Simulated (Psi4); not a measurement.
# CHBrClF (bromochlorofluoromethane): revPBE/def2-SVPD

Aim: the vertical singlet–triplet gap of CHBrClF (bromochlorofluoromethane) at revPBE/def2-SVPD, from 2 runs. 

Program for the calculation: Psi4 1.11.

1 further run of the same task is left out (set aside as unsound or not needed).

## 1. Starting point

CHBrClF has 5 atoms, charge 0, and is taken as a singlet. As SMILES, `FC(Cl)Br`. Geometry: relaxed at PBE0-D4/def2-TZVP.

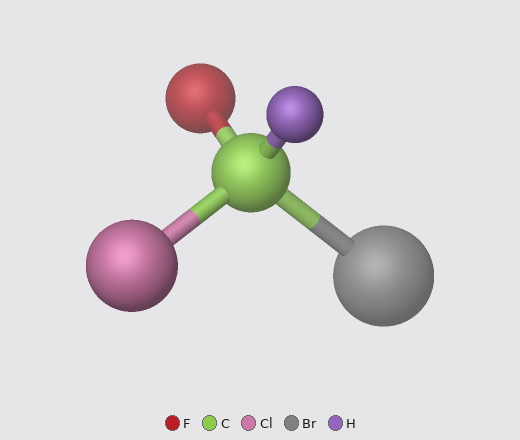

The structure, seen from a chosen angle (fluorine red, carbon green, chlorine pink, bromine grey, hydrogen purple).

## 2. Energy and gradient at revPBE/def2-SVPD

The input, job.in:

```
memory 1.6 GB

molecule {
  0 1
  F     -0.468900     0.166900     1.292700
  C      0.049600     0.103800     0.059700
  Cl     1.396100    -1.018300     0.038800
  Br    -1.333700    -0.411000    -1.190000
  H      0.406800     1.084900    -0.242500
  symmetry c1
  no_reorient
  no_com
}

set globals {
  basis def2-SVPD
  puream true
  e_convergence 1e-09
  d_convergence 1e-08
  scf_type pk
  dft_radial_points 99
  dft_spherical_points 590
}

result, w = gradient('revpbe', return_wfn=True)
oeprop(w, 'LOWDIN_CHARGES', 'MULLIKEN_CHARGES', 'MAYER_INDICES')
```

Started as:

```
psi4 -i job.in -o job.out -n 1
```

job.out:

```text
[...]
  Running in c1 symmetry.
[...]
  Nuclear repulsion =  323.077509493683522
[...]
  Multiplicity = 1
[...]
  Nalpha       = 34
  Nbeta        = 34
[...]
    Number of basis functions: 119
[...]
   @RKS iter   1: -3171.64834722001387   -1.04187e+00   1.23093e-02 DIIS/ADIIS
[...]
   @RKS iter  12: -3172.00257113430098   -1.54614e-11   5.59927e-09 DIIS
[...]
  @RKS Final Energy: -3172.00257113430098
   => Energetics <=
    Nuclear Repulsion Energy =            323.0775094936835217
    One-Electron Energy =               -5050.7254487486488870
    Two-Electron Energy =                1691.0535084026489585
    DFT Exchange-Correlation Energy =    -135.4081402819841742
    Empirical Dispersion Energy =           0.0000000000000000
    VV10 Nonlocal Energy =                  0.0000000000000000
    Total Energy =                      -3172.0025711343009789
[...]
 Multipole Moments:
 ------------------------------------------------------------------------------------
     Multipole            Electronic (a.u.)      Nuclear  (a.u.)        Total (a.u.)
 ------------------------------------------------------------------------------------
 L = 1.  Multiply by 2.5417464519 to convert [e a0] to [Debye]
 Dipole X            :         50.1675795          -50.0049879            0.1625916
 Dipole Y            :         54.2053066          -53.8313053            0.3740013
 Dipole Z            :         55.0897945          -55.2563478           -0.1665533
 Magnitude           :                                                    0.4405144
[...]
  -Total Gradient:
     Atom            X                  Y                   Z
    ------   -----------------  -----------------  -----------------
       1        0.007399717100    -0.001936411715    -0.018042675219
       2        0.000611198386     0.000375824546     0.005036482075
       3       -0.014086363406     0.010116261907     0.000096423374
       4        0.010342460455     0.002761331961     0.009372749073
       5       -0.004264828311    -0.011318711389     0.003519722777
[...]
  Mulliken Charges: (a.u.)
   Center  Symbol    Alpha    Beta     Spin     Total
       1     F     4.65920  4.65920  0.00000 -0.31840
       2     C     2.69042  2.69042  0.00000  0.61916
       3    CL     8.65953  8.65953  0.00000 -0.31905
       4    BR    17.53275 17.53275  0.00000 -0.06549
       5     H     0.45811  0.45811  0.00000  0.08378
   Total alpha = 34.00000, Total beta = 34.00000, Total charge = -0.00000
  Lowdin Charges: (a.u.)
   Center  Symbol    Alpha    Beta     Spin     Total
       1     F     4.61585  4.61585  0.00000 -0.23169
[...]
```

Run time: 19 s. Hardware: 1 thread of Intel Xeon 6975P-C (Granite Rapids), shared host; peak memory 0.73 GiB.

## 3. The triplet: a single-point energy at U-revPBE/def2-SVPD

The input, input.in:

```
memory 1600 MB

molecule mol {
  0 3
  F
  C 1 1.339072
  Cl 2 1.752885 1 109.79054
  Br 2 1.933982 1 109.30413 3 122.96957
  H 2 1.086956 1 109.92038 3 -119.63361
  symmetry c1
  no_reorient
  no_com
}

set {
  basis                def2-SVPD
  reference            uks
  puream               true
  e_convergence        1e-09
  d_convergence        1e-08
  scf_type             pk
  dft_radial_points    99
  dft_spherical_points 590
  maxiter              100
}

e, wfn = energy("revpbe", return_wfn=True)
oeprop(wfn, "WIBERG_LOWDIN_INDICES", "LOWDIN_CHARGES", "MULLIKEN_CHARGES", title="REVPBE")
```

Started as:

```
psi4 -i input.in -o input.out -n 1
```

input.out, shortened:

```text
[...]
  Running in c1 symmetry.
[...]
  Nuclear repulsion =  323.077554641344022
[...]
  Multiplicity = 3
[...]
  Nalpha       = 35
  Nbeta        = 33
[...]
    Number of basis functions: 119
[...]
   @UKS iter   1: -3171.35918740052375   -7.52707e-01   1.27527e-02 DIIS/ADIIS
[...]
   @UKS iter  20: -3171.81182946922036   -2.72848e-12   2.69449e-09 DIIS
[...]
   @S^2 Observed:                2.002706628E+00
[...]
  @UKS Final Energy: -3171.81182946922036
   => Energetics <=
    Nuclear Repulsion Energy =            323.0775546413440225
    One-Electron Energy =               -5049.4128360951035575
    Two-Electron Energy =                1689.9440533619781490
    DFT Exchange-Correlation Energy =    -135.4206013774391977
    Empirical Dispersion Energy =           0.0000000000000000
    VV10 Nonlocal Energy =                  0.0000000000000000
    Total Energy =                      -3171.8118294692203563
[...]
 Multipole Moments:
 ------------------------------------------------------------------------------------
     Multipole            Electronic (a.u.)      Nuclear  (a.u.)        Total (a.u.)
 ------------------------------------------------------------------------------------
 L = 1.  Multiply by 2.5417464519 to convert [e a0] to [Debye]
 Dipole X            :          5.6692620           -6.0506192           -0.3813572
 Dipole Y            :          5.1394861           -5.0267185            0.1127676
 Dipole Z            :          1.5201129           -1.3638505            0.1562623
 Magnitude           :                                                    0.4272794
[...]
  Mulliken Charges: (a.u.)
   Center  Symbol    Alpha    Beta     Spin     Total
       1     F     4.67233  4.67061  0.00172 -0.34295
       2     C     2.90309  2.51558  0.38751  0.58134
       3    CL     8.84071  8.46961  0.37109 -0.31032
       4    BR    18.14070 16.88502  1.25567 -0.02572
       5     H     0.44318  0.45917 -0.01599  0.09765
   Total alpha = 35.00000, Total beta = 33.00000, Total charge = -0.00000
  Lowdin Charges: (a.u.)
   Center  Symbol    Alpha    Beta     Spin     Total
       1     F     4.65243  4.59856  0.05387 -0.25099
[...]
```

Wall time 26 s (1 thread of Intel Xeon 6975P-C (Granite Rapids), shared host); peak memory 0.73 GiB.

## 4. Outcome

At revPBE/def2-SVPD:

```
                                        quantity           value
                           singlet: total energy  -3172.00257 Eh
                          singlet: dipole moment          1.12 D
                            singlet: HOMO energy        -7.33 eV
                            singlet: LUMO energy        -2.07 eV
                          singlet: HOMO–LUMO gap         5.26 eV
               singlet: largest force on an atom      1.008 eV/Å
                           triplet: total energy  -3171.81183 Eh
                          triplet: dipole moment          1.09 D
     triplet: HOMO energy (highest over α and β)        -2.43 eV
                                   triplet: ⟨S²⟩           2.003
vertical energy of the triplet above the singlet        5.190 eV
```

In words: At this shape the triplet lies 5.19 eV (120 kcal/mol) above the singlet. The largest force (singlet) is 1.01 eV/Å: the shape isn't a stationary point for this species at this level.
